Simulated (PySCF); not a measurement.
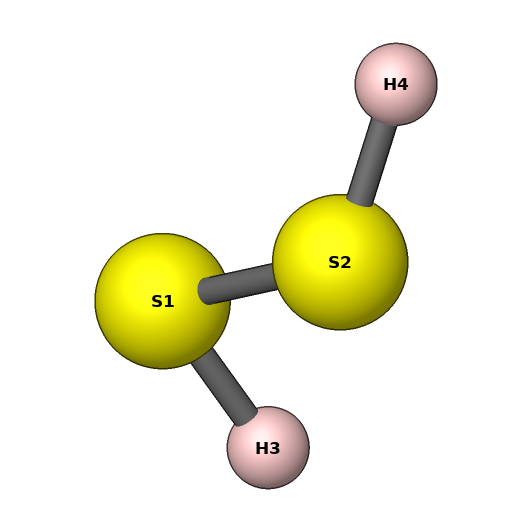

The questions are on isotropic NMR shieldings of the S atoms. Geometry: a frame of a GFN2-xTB molecular-dynamics simulation, not a minimum. Level of theory: GIAO PBE0/pcSseg-1 NMR shielding, non-relativistic, gas phase (PySCF 2.14.0).

Give the isotropic NMR shieldings of the S atoms atom by atom.

```
atom  σ (ppm)
  S1    601.9
  S2    652.7
```

Cost: the PBE0/pcSseg-1 NMR shielding run behind this (4 atoms in its input) took 3.4 s on one thread (processor not recorded).
